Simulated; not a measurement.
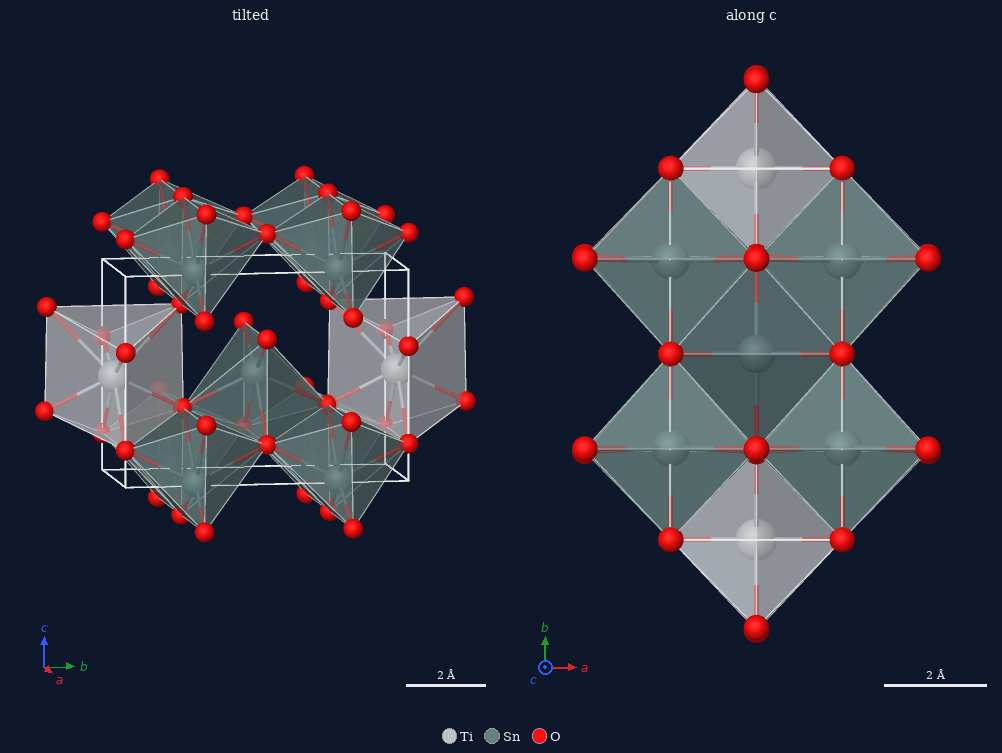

The structure above is drawn in polyhedral style and viewed slightly off an axis and along the c axis. The parallelepiped is the conventional unit cell. Some neighbours outside the box are added.

TiSn3O8, space group Pmm2 (No. 25), a = 3.371 Å, b = 7.289 Å, c = 5.400 Å, α = 90.00°, β = 90.00°, γ = 90.00°. Starting structure: a structure type filled with these elements by a generator (whether the compound takes this form wasn't checked). Earlier steps of the study, as a rule a relaxation of our own, may have changed the cell and positions, so they can lie some per cent off the listed ones. It went into a calculation with the program.

This one geometry was computed with an electronic-structure code (DFT, plane waves, PAW) at five levels of theory: PBE with spin-orbit coupling, PBE0, PBE, HSE06 and r2SCAN. It was relaxed beforehand with r2SCAN.

### Which level gives the highest pressure at this volume, and what does that say about its equilibrium volume?

Highest: PBE with spin-orbit coupling (7.6 GPa) and PBE (7.6 GPa), which points to the largest equilibrium volume. Lowest, with the smallest volume: PBE0 (-2.4 GPa) and HSE06 (-2.2 GPa). Levels within 0.5 GPa of each other can't be told apart.

### How does the band gap change with the level of theory?

PBE: a gap of 1.94 eV, indirect; PBE with spin-orbit coupling: a gap of 1.95 eV, indirect; r2SCAN: a gap of 2.52 eV, indirect; HSE06: a gap of 3.50 eV, indirect; PBE0: a gap of 4.22 eV, indirect.

### Collect the results in a table.

| level | cutoff (eV) | k-mesh of the run's cell | gap (eV) | pressure (GPa) |
| --- | --- | --- | --- | --- |
| PBE with spin-orbit coupling | 420 | 8×4×6 | 1.95 | 7.6 |
| PBE0 | 420 | 4×2×4 | 4.22 | -2.4 |
| PBE | 420 | 8×4×6 | 1.94 | 7.6 |
| HSE06 | 420 | 4×2×4 | 3.50 | -2.2 |
| r2SCAN | 500 | 8×4×6 | 2.52 | 0.0 |

Gaps are taken on the k-mesh or band path of each run.

Cost: 5 timed runs behind this (inputs of 12 atoms) needed 3.5 to 77 s of wall time each (median 15 s), on one NVIDIA H100 GPU, with 2 threads of AMD EPYC 7R13 (Zen 3). Among them: PBE band structure, 3.5 s; r2SCAN single point, 4.5 s; HSE06 single point, 44 s; PBE0 single point, 77 s. This isn't a like-for-like benchmark. The hosts were shared with other jobs. The program was a development build.
